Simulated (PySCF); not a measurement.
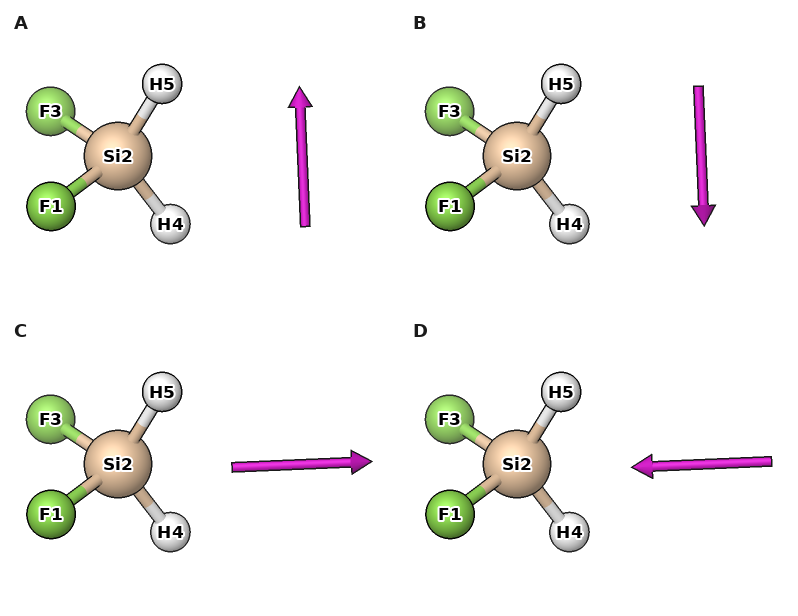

The same molecule four times, each with an arrow. The computed structure is the end point of a GFN2-xTB optimisation. No frequency run is at hand to confirm it as a minimum. Level of theory: PBE0/pcSseg-1, gas phase (PySCF 2.14.0).

> Which arrow points along the dipole moment, from the negative to the positive end?

C. The dipole moment is 2.11 D; it points from the side of F1, F3 to the side of H4, H5 (the outermost atoms at the two ends).

The geometry is semi-empirical. Around Si such bond lengths and angles can be off by a tenth of an ångström or more and by several degrees, and values that hang on the shape move with them.

Time and hardware: the PBE0/pcSseg-1 NMR shielding run behind this (5 atoms in its input) took 2.1 s (wall time) on one thread (processor not recorded).
